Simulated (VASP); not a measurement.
# Sc on the Fe site in a supercell of Fe, part 3 of 5

How easily does Sc on the Fe site form in Fe? The host is relaxed first, then a supercell is run with and without the defect.

VASP 6.6.1, plane waves and PAW; the level of theory is named at each step.

So far. Step 2 (The host at zero pressure): The run ended after 4 ionic steps, 0.053 eV below its first step, once forces and stress met EDIFFG = -0.02. Step 3 (Relax the host again, on a new basis): The start already met the threshold, so nothing moved.

## 4. The supercell without the defect (continued)

Level of this step: PBEsol, spin-polarised from a ferromagnetic start; plane waves and PAW (Fe) (VASP).

From OUTCAR (step 4):

```text
  LATTYP: Found a simple cubic cell.
 ALAT       =     8.3518198692

The static configuration has the point symmetry O_h .

 Found      4 irreducible k-points:

   k-points           NKPTS =      4   k-points in BZ     NKDIM =      4   number of bands    NBANDS=    358

   dimension x,y,z NGX =    36 NGY =   36 NGZ =   36
   dimension x,y,z NGXF=    72 NGYF=   72 NGZF=   72

   ENCUT  =  300.0 eV  22.05 Ry    4.70 a.u.  11.80 11.80 11.80*2*pi/ulx,y,z

   NELECT =     432.0000    total number of electrons

 E-fermi :   6.2472

 spin component 1
 k-point     1 :       0.1250    0.1250    0.1250
  band No.  band energies     occupation
    ...
    268       5.9803      1.03387
    269       6.0071      1.03536
    270       6.0071      1.03536
    271       6.0071      1.03536
    272       6.2442      0.51268
    273       6.3534      0.11323
    274       6.3534      0.11323
    275       6.3534      0.11323
    276       6.3941      0.02854
    277       6.3941      0.02854
    ...

 k-point     2 :       0.3750    0.1250    0.1250
  band No.  band energies     occupation
    ...
    266       6.1865      0.74406
    267       6.2066      0.66760
    268       6.2066      0.66760
    269       6.2160      0.63005
    270       6.2379      0.53899
    271       6.2478      0.49729
    272       6.2478      0.49729
    273       6.2763      0.37813
    274       6.3166      0.22506
    275       6.3166      0.22506
    ...

 k-point     3 :       0.3750    0.3750    0.1250
  band No.  band energies     occupation
    ...
    272       6.1086      0.95730
    273       6.1086      0.95730
    274       6.1880      0.73863
    275       6.2303      0.57104
    276       6.2303      0.57104
    277       6.2520      0.47949
    278       6.2520      0.47949
    279       6.3454      0.13481
    280       6.3454      0.13481
    281       6.3881      0.03852
    ...

 k-point     4 :       0.3750    0.3750    0.3750
  band No.  band energies     occupation
    ...
    272       6.1819      0.76052
    273       6.2419      0.52242
    274       6.2419      0.52242
    275       6.2419      0.52242
    276       6.2563      0.46151
    277       6.2563      0.46151
    278       6.2563      0.46151
    279       6.4521     -0.02751
    280       6.4521     -0.02751
    281       6.4521     -0.02751
    ...

  Total        2.3192231      2.3192231      2.3192231     -0.0000000      0.0000000      0.0000000
  in kB        6.3783706      6.3783706      6.3783706     -0.0000000      0.0000000      0.0000000
  external PRESSURE =       6.3783706 kB  Pullay stress =       0.0000000 kB

  energy-cutoff  :      300.00
  volume of cell :      582.56
      direct lattice vectors                 reciprocal lattice vectors
     8.351819869  0.000000000  0.000000000     0.119734383  0.000000000  0.000000000
     0.000000000  8.351819869  0.000000000     0.000000000  0.119734383  0.000000000
     0.000000000  0.000000000  8.351819869     0.000000000  0.000000000  0.119734383

 POSITION                                       TOTAL-FORCE (eV/Angst)
 -----------------------------------------------------------------------------------
      0.00000      0.00000      0.00000        -0.000000     -0.000000      0.000000
      2.78394      0.00000      0.00000        -0.000000     -0.000000      0.000000
      5.56788      0.00000      0.00000        -0.000000     -0.000000      0.000000
      0.00000      2.78394      0.00000        -0.000000     -0.000000      0.000000
      0.00000      0.00000      2.78394        -0.000000     -0.000000     -0.000000
      1.39197      1.39197      1.39197        -0.000000     -0.000000      0.000000
      2.78394      2.78394      0.00000         0.000000      0.000000      0.000000
      2.78394      0.00000      2.78394         0.000000     -0.000000     -0.000000
      4.17591      1.39197      1.39197        -0.000000     -0.000000      0.000000
      5.56788      2.78394      0.00000        -0.000000      0.000000      0.000000
      5.56788      0.00000      2.78394        -0.000000     -0.000000     -0.000000
      6.95985      1.39197      1.39197         0.000000     -0.000000      0.000000
      0.00000      5.56788      0.00000        -0.000000     -0.000000      0.000000
      0.00000      2.78394      2.78394        -0.000000      0.000000     -0.000000
      1.39197      4.17591      1.39197        -0.000000     -0.000000      0.000000
      2.78394      5.56788      0.00000        -0.000000     -0.000000      0.000000
      0.00000      0.00000      5.56788        -0.000000     -0.000000      0.000000
      1.39197      1.39197      4.17591        -0.000000     -0.000000      0.000000
      2.78394      2.78394      2.78394         0.000000      0.000000      0.000000
      4.17591      4.17591      1.39197        -0.000000     -0.000000      0.000000
      5.56788      5.56788      0.00000        -0.000000     -0.000000      0.000000
      2.78394      0.00000      5.56788        -0.000000     -0.000000      0.000000
      4.17591      1.39197      4.17591        -0.000000     -0.000000      0.000000
      5.56788      2.78394      2.78394        -0.000000      0.000000     -0.000000
      6.95985      4.17591      1.39197        -0.000000     -0.000000      0.000000
      5.56788      0.00000      5.56788        -0.000000     -0.000000      0.000000
      6.95985      1.39197      4.17591         0.000000     -0.000000      0.000000
      0.00000      5.56788      2.78394        -0.000000     -0.000000     -0.000000
      1.39197      6.95985      1.39197        -0.000000      0.000000      0.000000
      0.00000      2.78394      5.56788        -0.000000      0.000000      0.000000
      1.39197      4.17591      4.17591        -0.000000     -0.000000      0.000000
      2.78394      5.56788      2.78394         0.000000     -0.000000      0.000000
      4.17591      6.95985      1.39197        -0.000000      0.000000      0.000000
      1.39197      1.39197      6.95985        -0.000000     -0.000000      0.000000
      2.78394      2.78394      5.56788         0.000000     -0.000000      0.000000
      4.17591      4.17591      4.17591        -0.000000     -0.000000      0.000000
      5.56788      5.56788      2.78394        -0.000000     -0.000000     -0.000000
      6.95985      6.95985      1.39197         0.000000     -0.000000      0.000000
[...]
-----------------------------------------------------------------------------------
    total drift:                                0.000000      0.000000     -0.000000

  FREE ENERGIE OF THE ION-ELECTRON SYSTEM (eV)
  ---------------------------------------------------
  free  energy   TOTEN  =      -481.9071359593 eV

  energy  without entropy=     -481.9616610259  energy(sigma->0) =     -481.92531098

 total charge
# of ion       s       p       d       tot
------------------------------------------
    1        0.513   0.595   6.271   7.379
    2        0.513   0.595   6.271   7.379
    3        0.513   0.595   6.271   7.379
    4        0.513   0.595   6.271   7.379
    5        0.513   0.595   6.271   7.379
    6        0.513   0.595   6.271   7.379
    7        0.513   0.595   6.271   7.379
    8        0.513   0.595   6.271   7.379
    9        0.513   0.595   6.271   7.379
   10        0.513   0.595   6.271   7.379
   11        0.513   0.595   6.271   7.379
   12        0.513   0.595   6.271   7.379
   13        0.513   0.595   6.271   7.379
   14        0.513   0.595   6.271   7.379
   15        0.513   0.595   6.271   7.379
   16        0.513   0.595   6.271   7.379
   17        0.513   0.595   6.271   7.379
   18        0.513   0.595   6.271   7.379
   19        0.513   0.595   6.271   7.379
   20        0.513   0.595   6.271   7.379
   21        0.513   0.595   6.271   7.379
   22        0.513   0.595   6.271   7.379
   23        0.513   0.595   6.271   7.379
   24        0.513   0.595   6.271   7.379
   25        0.513   0.595   6.271   7.379
   26        0.513   0.595   6.271   7.379
   27        0.513   0.595   6.271   7.379
   28        0.513   0.595   6.271   7.379
   29        0.513   0.595   6.271   7.379
   30        0.513   0.595   6.271   7.379
   31        0.513   0.595   6.271   7.379
   32        0.513   0.595   6.271   7.379
   33        0.513   0.595   6.271   7.379
   34        0.513   0.595   6.271   7.379
   35        0.513   0.595   6.271   7.379
   36        0.513   0.595   6.271   7.379
   37        0.513   0.595   6.271   7.379
[...]
--------------------------------------------------
tot         27.714  32.109 338.640 398.463

 magnetization (x)
# of ion       s       p       d       tot
------------------------------------------
    1       -0.013  -0.049   2.165   2.103
    2       -0.013  -0.049   2.165   2.103
    3       -0.013  -0.049   2.165   2.103
    4       -0.013  -0.049   2.165   2.103
    5       -0.013  -0.049   2.165   2.103
    6       -0.013  -0.049   2.165   2.103
    7       -0.013  -0.049   2.165   2.103
    8       -0.013  -0.049   2.165   2.103
    9       -0.013  -0.049   2.165   2.103
   10       -0.013  -0.049   2.165   2.103
   11       -0.013  -0.049   2.165   2.103
   12       -0.013  -0.049   2.165   2.103
   13       -0.013  -0.049   2.165   2.103
   14       -0.013  -0.049   2.165   2.103
   15       -0.013  -0.049   2.165   2.103
   16       -0.013  -0.049   2.165   2.103
   17       -0.013  -0.049   2.165   2.103
   18       -0.013  -0.049   2.165   2.103
   19       -0.013  -0.049   2.165   2.103
   20       -0.013  -0.049   2.165   2.103
   21       -0.013  -0.049   2.165   2.103
   22       -0.013  -0.049   2.165   2.103
   23       -0.013  -0.049   2.165   2.103
   24       -0.013  -0.049   2.165   2.103
   25       -0.013  -0.049   2.165   2.103
   26       -0.013  -0.049   2.165   2.103
   27       -0.013  -0.049   2.165   2.103
   28       -0.013  -0.049   2.165   2.103
   29       -0.013  -0.049   2.165   2.103
   30       -0.013  -0.049   2.165   2.103
   31       -0.013  -0.049   2.165   2.103
   32       -0.013  -0.049   2.165   2.103
   33       -0.013  -0.049   2.165   2.103
   34       -0.013  -0.049   2.165   2.103
   35       -0.013  -0.049   2.165   2.103
   36       -0.013  -0.049   2.165   2.103
   37       -0.013  -0.049   2.165   2.103
[...]
--------------------------------------------------
tot         -0.692  -2.663 116.900 113.544

[... 1 part as in an earlier step ...]

[... 7 further parts left out ...]
```

The magnetic state follows from one typed start and may not be the lowest.

Numbers from this step:

| Quantity | Value |
| --- | --- |
| electronic steps | 15 |
| electrons | 432 |
| free energy (TOTEN) | -481.9071 eV |
| energy at zero smearing | -481.9253 eV |
| Fermi energy | 6.247 eV |
| moment of the cell, from the last line of the log | 114.6 μB |

Spin moment in the PAW sphere by element, in μB:

```tsv
element	atoms	mean	spread (r.m.s.)	least	largest
Fe	54	2.10	0.00	2.10	2.10
```

The atoms farthest from the mean of their element:

```tsv
atom	x, y, z (Å)	spin moment in the PAW sphere (μB)
Fe1	0.00, 0.00, 0.00	2.10
Fe2	2.78, 0.00, 0.00	2.10
Fe3	5.57, 0.00, 0.00	2.10
Fe4	0.00, 2.78, 0.00	2.10
Fe5	0.00, 0.00, 2.78	2.10
Fe6	1.39, 1.39, 1.39	2.10
Fe7	2.78, 2.78, 0.00	2.10
Fe8	2.78, 0.00, 2.78	2.10
```

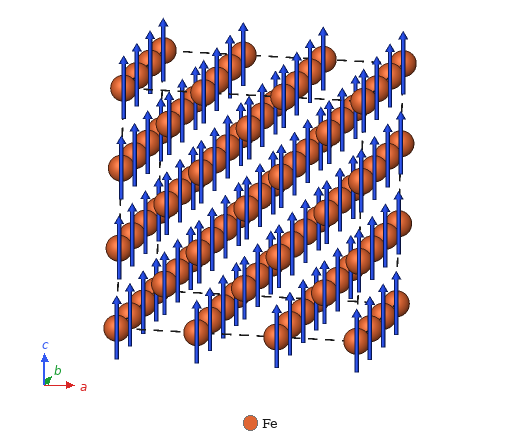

Spin moment in the PAW sphere as arrows, the longest 2.10 μB. Up and down stand for the sign. Arrows give size and sign along the axis of quantisation, drawn up and down the page. Some periodic images of atoms are drawn too.

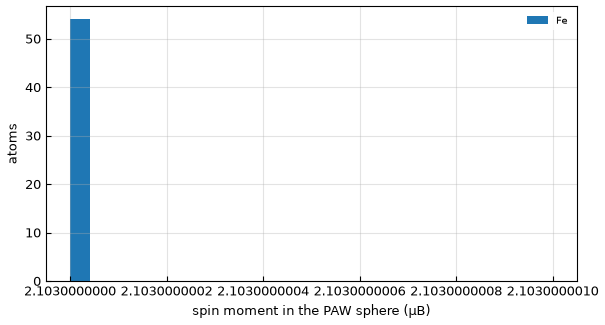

Spin moment in the PAW sphere as a stacked histogram.

The total moment is the log's last value; OUTCAR's line is one cycle older.

The host is treated as a metal, as its relaxation found a gap under 0.3 eV or none, and only the neutral defect is run.

Measured cost of this study's runs, whether or not they are used above (VASP), all on 8 MPI ranks of Intel Xeon Platinum 8488C (Sapphire Rapids), shared host:

| run | level | formula | atoms | k-mesh | cutoff | runs | wall time |
| --- | --- | --- | --- | --- | --- | --- | --- |
| cell relaxation | PBEsol, spin-polarised | Fe | 1 | 16×16×16 | 350 eV | 2 | 2.4 to 5.2 s each |
| SCF | PBEsol, spin-polarised | Fe | 54 | 4×4×4 | 300 eV | 1 | 72 s |
| cell relaxation | PBEsol | Sc | 2 | 9×9×5 | 300 eV | 1 | 4.2 s |
| relaxation of atoms | PBEsol, spin-polarised | ScFe53 | 54 | 4×4×4 | 300 eV | 1 | 4.4 min |

(Part 3 of 5 ends here.)

[Lines on the potential files, build, host, timing and source positions are cut from VASP's logs without a mark.]

[Logs are printed without paths, hosts, clocks, repeated set-up lines and the standing remarks that a program may print on its own settings, such as how far it seeks lower states.]

[Hosts, paths, dates, database ids (printed as entryN), source tags and the programs' standing remarks are cut or masked in the printed files.]

[Runs that stopped without an error message from VASP are left out.]

[In band tables of VASP the shares of atoms and orbitals are scaled to a sum of 1 inside the atoms' spheres.]
